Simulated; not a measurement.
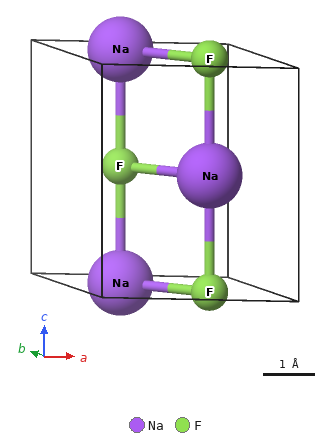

Figure 1. The structure (ball-and-stick view of the cell of the calculation, seen slightly off an axis). Near neighbours in the crystal (not all of them lie inside the picture): Na has 5 F at 2.28 to 2.33 Å; F has 5 Na at 2.28 to 2.33 Å.

## Single-point calculation, with input and output: NaF

NaF (P6₃/mmc, 4 atoms in the cell), computed with DFT PBE, scalar-relativistic, plane waves, PAW, no spin polarisation.

The structure was made by a generator, so it may or may not be a known phase.

Input file
```yaml
crystal:
  lattice:
    - [3.9421902262, 0.0, 0.0]
    - [-1.9710951131, 3.4140368824, 0.0]
    - [0.0, 0.0, 4.6557054212]
  atoms:
    - { symbol: Na, position: [0.3333333333, 0.6666666667, 1.0] }
    - { symbol: Na, position: [0.6666666667, 0.3333333333, 0.5] }
    - { symbol: F, position: [0.6666666667, 0.3333333333, 0.0] }
    - { symbol: F, position: [0.3333333333, 0.6666666667, 0.5] }
basis:
  ecutwfc: 420
kpoints:
  mp_grid: { grid: [9, 9, 6] }
  band_path: { path: [VBM, CBM], npoints: 2 }
hamiltonian:
  xc: pbe
scf:
  occupations: { method: gaussian, width: 0.02 }
output:
  forces: false
  stress: false
  eigenvalues: true
checkpoint:
  read: start.run
  write: ck
  compress: false
  write_wavefunctions: false
  write_every: 100000
```

Command:
```bash
dft run input.yaml --threads 1 --pin off --max-ram 2048MiB --backend cpu --events-out ev --progress --plain --runs-dir out
```

Output
```
Warning: checkpoint.read: basis.xc_grid differs: saved 2, current 1 (points along each axis for each point of the dense box; where the key is left out runs that use forces, runs that use the stress, dielectric runs by a finite field, finite-displacement phonons, runs of phonons.displacement_patterns under a GGA or a meta-GGA, phonons by method: dfpt, dielectric runs by the response, runs on support functions, runs on PAW files under a meta-GGA or a hybrid on one, runs at kind: all_electron or under a hybrid on a GGA, runs under a text's formulas of a gradient, and runs on PAW files that evaluate rPW86 or Becke's exchange or LYP's correlation can take a finer level, which can go by the root key accuracy; a number is taken as typed: the saved number, typed, holds this deck to the state's level, where the deck is accepted there); the SCF iterates at this deck's level from the saved density; a trajectory continued from that state goes on on another energy surface; basis.xc_grid: 2, typed and accepted, keeps it on the saved one
Engine: dft, x86_64-unknown-linux-gnu
Pseudopotentials: kind: paw
Pseudopotential: Na, paw, valence charge 9, recommended cutoff 420 eV (normal), Na.paw
Pseudopotential: F, paw, valence charge 7, recommended cutoff 420 eV (normal), F.paw
Functional definition: PBE
  parameter kappa = 0.804
  parameter beta = 0.06672455060314922
  exchange = pbe_x(kappa = kappa, mu = beta*pi^2/3)
  correlation = pbe_c(beta = beta)
Crystal: 4 atoms, lattice volume = 62.660 Å³
Basis set: ecut = 420 eV, 1239 PW (Γ)
Bands: 20, of which v1, the nominal top of the filled ones, is band 16 counted from 1 (15 counted from 0)
Symmetry: 24 space group operations
Space group: P63/mmc (ITA 194), of the structure as read, at distance tolerance 4.0e-5 Å
k-points: 48 of 486
Non-local potential: Na, projectors of the file, l = 0: 3, l = 1: 2, l = 2: 1
Non-local potential: F, projectors of the file, l = 0: 2, l = 1: 2, l = 2: 1
PAW form: soft (Blöchl's): semilocal exchange-correlation on the pseudo side does not see the compensation charge
PAW one-centre angular grid: Na, 110 points (default); XC on 64 Gauss nodes
PAW one-centre angular grid: F, 110 points (default); XC on 64 Gauss nodes
Initial density: read from a saved state, or passed on in memory by an earlier SCF of this step, an earlier step, the calling program or the single point that the run made first
Initial wavefunctions: pseudopotential atomic-orbital guess
Functional: x = pbe(κ = 0.804, μ = 0.2195149727645171), c = pbe(β = 0.06672455060314922)
iter 1 solved again at ethr=1.88e-8 eV; its pass at ethr=3.10e-3 eV (dr2=6.02e-6 eV) is discarded
SCF iter   1: F=—  HF=-4594.721576 eV  |F-HF|=—  |Δ(HF+E_count)|=         —  Δρ=4.58e-5  dr2=6.95e-7  ethr=1.88e-8  ⟨swp⟩=3.0  Hψ=7022  notcnv=0
preconditioner: auto → Resta (q_TF=auto, 2.439 Å⁻¹)  ε∞=2.2  [insulator: Δε(μ)=5.498 eV  Ē_g=22.349 eV  σ=0.020 eV  W_gap=1.00  n_scr=20 (ndim 8)  ℏωp=24.8 eV  f_vac=0.281  D(μ)=0.00/eV (n_scr^D=0)  ε∞_Penn≈2.2]
SCF iter   2: F=-4594.721576 eV  HF=-4594.721576 eV  |F-HF|=9.51e-8  |Δ(HF+E_count)|=   1.07e-7  Δρ=1.85e-5  dr2=7.03e-8  ethr=3.13e-10  ⟨swp⟩=1.0  Hψ=2666  notcnv=0
SCF 1 converged in 2 iterations: F = -4594.721576 eV  dr2 = 7.03e-8
  greatest PAW one-centre occupation: 0.999 electrons in one spin orbital (limit 2), on the Na atom at site 1 (counted from 0), in its partial waves of l = 0
NSCF: frozen V_eff on 28 k-points
NSCF: frozen V_eff on 28 k-points
NSCF: frozen V_eff on 17 k-points
NSCF: frozen V_eff on 3 k-points
NSCF: frozen V_eff on 3 k-points
NSCF: frozen V_eff on 3 k-points
NSCF: frozen V_eff on 3 k-points
NSCF: frozen V_eff on 3 k-points
SCF converged after 2 iterations
Free energy (F): -4594.721576 eV
Harris-Foulkes:  -4594.721576 eV  (|F-HF|=9.51e-8)
Internal energy: -4594.721576 eV  (E = F + TS)
E sigma→0 (E₀):  -4594.721576 eV
Fermi energy:    2.205335 eV
--- Per-component energies (eV) ---
  E_band       = -519.130259
  E_kinetic    = 657.317555
  E_local      = -3887.142548  (includes V_loc(G=0)·N_el)
  E_nonlocal   = 377.250421
  E_hartree    = 1426.256214
  E_xc         = -239.984043
  E_vxc        = -307.776773  (∫ρ·V_xc dr)
  E_paw        = -927.160133  (= ΣΔE_a)
  E_vpaw       = -211.282038  (= ΣTr[D̂ρ^β])
  E_aug_tail   = 0.004060  (compensation charges beyond the density's cutoff)
  E_ewald      = -2001.263102
  E_smearing   = -0.000000  (= −TS)
  E_closure    = 0.000000  (closes the sum)
  Σ components = -4594.721576   (vs F -4594.721576, Δ=0.00e0)
--- Band table (eV; the first three rows and the last of 48) ---
  k-point 0: bands = ["-47.8145", "-47.8007", "-19.7895", "-19.7542", "-19.7542", "-19.7136", "-19.7136", "-19.6774", "-19.5673", "-19.3739", "-1.5870", "-1.0901", "-1.0901", "-0.8058", "-0.8058", "-0.5442", "4.9548", "11.8654", "11.9869", "14.5752"]
  k-point 1: bands = ["-47.8136", "-47.8016", "-19.8820", "-19.8506", "-19.7514", "-19.7514", "-19.7163", "-19.7163", "-19.3806", "-19.2786", "-1.5699", "-1.0726", "-1.0726", "-0.8267", "-0.8267", "-0.6867", "5.2484", "10.1490", "13.8582", "14.6667"]
  k-point 2: bands = ["-47.8110", "-47.8041", "-20.0089", "-20.0032", "-19.7439", "-19.7439", "-19.7236", "-19.7236", "-19.1969", "-19.1501", "-1.4916", "-1.0240", "-1.0240", "-1.0018", "-0.8823", "-0.8823", "6.0368", "8.5551", "14.9578", "14.9578"]
  k-point 47: bands = ["-47.8065", "-47.8065", "-20.3173", "-20.3173", "-19.7497", "-19.7497", "-19.6866", "-19.6866", "-18.8544", "-18.8544", "-1.6714", "-1.6714", "-1.1697", "-1.1697", "-0.6873", "-0.6873", "9.5199", "9.5199", "11.8621", "11.8621"]
```

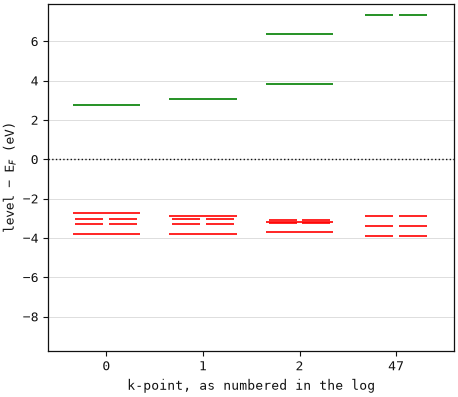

Figure 2. Kohn–Sham levels near the Fermi level (dotted) at the few k-points that the log prints; levels within 0.02 eV of each other stand side by side. Among these points the highest filled and lowest empty levels are 5.50 eV apart, which is the gap on the mesh.

Key numbers

- outcome: converged
- space group (tolerance 0.01 Å): P6₃/mmc (194)
- electrons treated: 32
- free energy: −4594.7216 eV
- Fermi energy: 2.205 eV
- gap on the k-point mesh: 5.50 eV
- gap on the band path: 5.50 eV
- hardware: 1 thread of Intel Xeon (Granite Rapids), 96 GiB of memory available, shared host
- wall time: 2.4 s
- peak memory: 0.37 GiB
